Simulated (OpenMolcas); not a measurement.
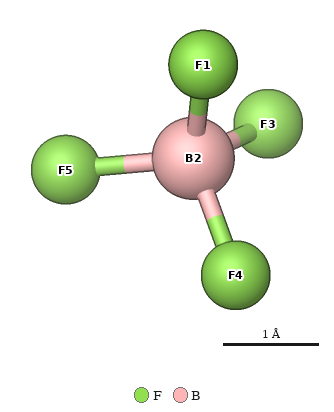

Fig. 1: The structure (ball-and-stick view, seen at a tilt; atoms are numbered from 1 in the order of the input). Bond lengths as drawn: B–F 1.41 Å.

# Single-point calculation of BF4 (charge −1) (part 1 of 2)

- system: BF4, charge −1, SMILES F[B-](F)(F)F
- method: CASPT2/ANO-R1, sfX2C (OpenMolcas 26.06)

Some settings of this run were made unusual or wrong on purpose. The geometry comes from this level: PBE0-D4/def2-TZVPD.

### Input file
```
* BF4 CASPT2
&GATEWAY
Coord=geom.xyz
Basis=ANO-R1
Group=NoSym
&SEWARD
&RASSCF
FileOrb=$CurrDir/step2.RasOrb
Spin=1
Nactel=10 0 0
Inactive=16
Ras2=10
OrbListing=Nothing
&CASPT2
Shift=5
```

### File geom.xyz
```
5

F     -0.057100    -0.040200     1.404000
B      0.000000     0.000000     0.000100
F      0.948900    -0.931000    -0.457200
F     -1.262500    -0.319100    -0.529700
F      0.370700     1.290300    -0.417200
```

Run on 1 thread of Intel Xeon (Granite Rapids), 64 GiB of memory available, shared host.

Launch command:
```bash
export MOLCAS_MEM=1860
pymolcas step20.inp > step20.log
```

### The program's output
```
--- Start Module: gateway ---

                                              &GATEWAY

                       available to each process: 1.9 GB of memory, 1 thread

++    Symmetry information:
      ---------------------

                    Character Table for C1

                             E
                    a        1  x, y, xy, Rz, z, xz, Ry, yz, Rx, I
--

++    Basis set information:
      ----------------------

      Basis set label: F.ANO-R...3S2P1D.

      Electronic valence basis set:
      ------------------
      Associated Effective Charge   9.000000 au
      Associated Actual Charge      9.000000 au
      Nuclear Model: Finite nucleus - Gaussian distribution
        Gaussian exponent, Xi/bohr**(-2):  5.35469E+08

      Shell  nPrim  nBasis  Cartesian Spherical Contaminant
         s      13       3        X
         p       8       2        X
         d       4       1                 X

      Basis set label: B.ANO-R...3S2P1D.

      Electronic valence basis set:
      ------------------
      Associated Effective Charge   5.000000 au
      Associated Actual Charge      5.000000 au
      Nuclear Model: Finite nucleus - Gaussian distribution
        Gaussian exponent, Xi/bohr**(-2):  7.11787E+08

      Shell  nPrim  nBasis  Cartesian Spherical Contaminant
         s      12       3        X
         p       7       2        X
         d       3       1                 X

      Basis set label: F.ANO-R...3S2P1D.

      Electronic valence basis set:
      ------------------
      Associated Effective Charge   9.000000 au
      Associated Actual Charge      9.000000 au
      Nuclear Model: Finite nucleus - Gaussian distribution
        Gaussian exponent, Xi/bohr**(-2):  5.35469E+08

      Shell  nPrim  nBasis  Cartesian Spherical Contaminant
         s      13       3        X
         p       8       2        X
         d       4       1                 X
--

++    Molecular structure info:
      -------------------------

                    ************************************************
                    **** Cartesian Coordinates / bohr, angstrom ****
                    ************************************************

     Center  Label                x              y              z                     x              y              z
        1      F1              -0.107903      -0.075967       2.653175             -0.057100      -0.040200       1.404000
        2      B2               0.000000       0.000000       0.000189              0.000000       0.000000       0.000100
        3      F3               1.793161      -1.759335      -0.863983              0.948900      -0.931000      -0.457200
        4      F4              -2.385779      -0.603012      -1.000988             -1.262500      -0.319100      -0.529700
        5      F5               0.700521       2.438314      -0.788394              0.370700       1.290300      -0.417200

                    ***************************************
                    *    InterNuclear Distances / bohr    *
                    ***************************************

               1 F1            2 B2            3 F3            4 F4            5 F5
    1 F1       0.000000
    2 B2       2.656266        0.000000
    3 F3       4.337992        2.656592        0.000000
    4 F4       4.338134        2.656675        4.338133        0.000000
    5 F5       4.338151        2.656683        4.338183        4.338215        0.000000

                    *******************************************
                    *    InterNuclear Distances / angstrom    *
                    *******************************************

               1 F1            2 B2            3 F3            4 F4            5 F5
    1 F1       0.000000
    2 B2       1.405636        0.000000
    3 F3       2.295567        1.405808        0.000000
    4 F4       2.295642        1.405852        2.295641        0.000000
    5 F5       2.295651        1.405856        2.295667        2.295684        0.000000

                    **************************************
                    *    Valence Bond Angles / degree    *
                    **************************************
                          Atom centers                 Phi
                      1 F1       2 B2       3 F3       109.47
                      1 F1       2 B2       4 F4       109.48
                      1 F1       2 B2       5 F5       109.48
                      3 F3       2 B2       4 F4       109.47
                      3 F3       2 B2       5 F5       109.47
                      4 F4       2 B2       5 F5       109.47
--

            Nuclear Potential Energy            179.78666902 au

--- Stop Module: gateway /rc=_RC_ALL_IS_WELL_ ---

--- Start Module: seward ---

                                              &SEWARD

                       available to each process: 1.9 GB of memory, 1 thread

               SEWARD will generate:
                  Multipole Moment integrals up to order  2
                  Kinetic Energy integrals
                  Nuclear Attraction integrals (finite nuclei - Gaussian type)
                  One-Electron Hamiltonian integrals
                  Velocity integrals
                  Relativistic X2C integrals
                  Orbital angular momentum around ( -0.0000   0.0000  -0.0000 )
                  Velocity quadrupole around ( -0.0000   0.0000  -0.0000 )
                  Atomic mean-field integrals
                  Two-Electron Repulsion integrals

                   Integrals are discarded if absolute value <: 1.00E-14
                   Integral cutoff threshold is set to       <: 1.00E-16

            Nuclear Potential Energy            179.78666902 au

      Basis set specifications :
      Symmetry species         a
      Basis functions           70

--- Stop Module: seward /rc=_RC_ALL_IS_WELL_ ---
--- Module seward spent 3 seconds ---

--- Start Module: rasscf ---

                                              &RASSCF

                       available to each process: 1.9 GB of memory, 1 thread

      Header of the ONEINT file:
      --------------------------

      OrdInt status: non-squared

      Cartesian coordinates in angstrom:
      -----------------------------------------------------
      No.  Label        X            Y            Z
      -----------------------------------------------------
       1   F1        -0.05710000  -0.04020000   1.40400000
       2   B2         0.00000000   0.00000000   0.00010000
       3   F3         0.94890000  -0.93100000  -0.45720000
       4   F4        -1.26250000  -0.31910000  -0.52970000
       5   F5         0.37070000   1.29030000  -0.41720000
      -----------------------------------------------------
      Nuclear repulsion energy =  179.78666902

++    Wave function specifications:
      -----------------------------

      Number of closed shell electrons          32
      Number of electrons in active shells      10
      Max number of holes in RAS1 space          0
      Max nr of electrons in RAS3 space          0
      Number of inactive orbitals               16
      Number of active orbitals                 10
      Number of secondary orbitals              44
      Spin quantum number                      0.0
      State symmetry                             1
--

++    Orbital specifications:
      -----------------------

      Symmetry species                           1
                                                 a
      Frozen orbitals                            0
      Inactive orbitals                         16
      Active orbitals                           10
      RAS1 orbitals                              0
      RAS2 orbitals                             10
      RAS3 orbitals                              0
      Secondary orbitals                        44
      Deleted orbitals                           0
      Number of basis functions                 70
--

++    CI expansion specifications:
      ----------------------------

      Number of CSFs                         19404
      Number of spin combinations            31878
      Number of determinants                 63504
      Number of root(s) required                 1
      Root chosen for geometry opt.              1
      CI root used                               1

      highest root included in the CI            1
      max. size of the explicit Hamiltonian    200
--

++    Optimization specifications:
      ----------------------------

      RASSCF algorithm: Conventional
      Maximum number of macro iterations       200
      Maximum number of SX iterations          100
      Threshold for RASSCF energy            1.000E-08
      Threshold for max MO rotation          1.000E-01
      Threshold for max BLB element          1.000E-04
      Level shift parameter                  5.000E-01
      Make Quasi-Newton update
--

      The MO-coefficients are taken from the file:
      step2.RasOrb
      Title: RASSCF average (pseudo-natural) orbitals

      Total molecular charge   -1.00

      ************************************************************************************************************************
      *                                            Wave function control section                                             *
      ************************************************************************************************************************

                                         RASSCF iterations: Energy and convergence statistics
                                         ----------------------------------------------------

          iter iter root      energy       change     param      element    value   shift minimum  type update hh:mm:ss
 Nr of preliminary CI iterations:   5
        1   1    5    1  -423.36408278    0.00E+00  -4.92E-05   19  39 1 -2.54E-05   0.00   0.00    SX    NO    0:00:00
        2   1    5    1  -423.36408279   -4.56E-09   2.16E-05    9  47 1  5.35E-06   0.00   0.00    SX    NO    0:00:00
        3   1    4    1  -423.36408279   -5.81E-10  -1.71E-05   18  34 1  1.88E-06   0.00   0.00    SX    NO    0:00:00
        4   5    5    1  -423.36408357   -7.80E-07*  3.27E-05   20  33 1  1.95E-05   0.00   0.00    SX    NO    0:00:00
        5   1    5    1  -423.36408357   -2.81E-09  -2.04E-05    7  44 1 -7.86E-06   0.00   1.21    QN   YES    0:00:00
      Convergence after  5 iterations
        6   2    5    1  -423.36408357   -8.12E-10  -2.04E-05    9  47 1 -4.22E-06   0.00   1.21    QN   YES    0:00:00
```

Time and hardware: the OpenMolcas run behind this (5 atoms in its input) needed 13 s of wall time on one thread of Intel Xeon 6975P-C (Granite Rapids). The machine was shared with other jobs.
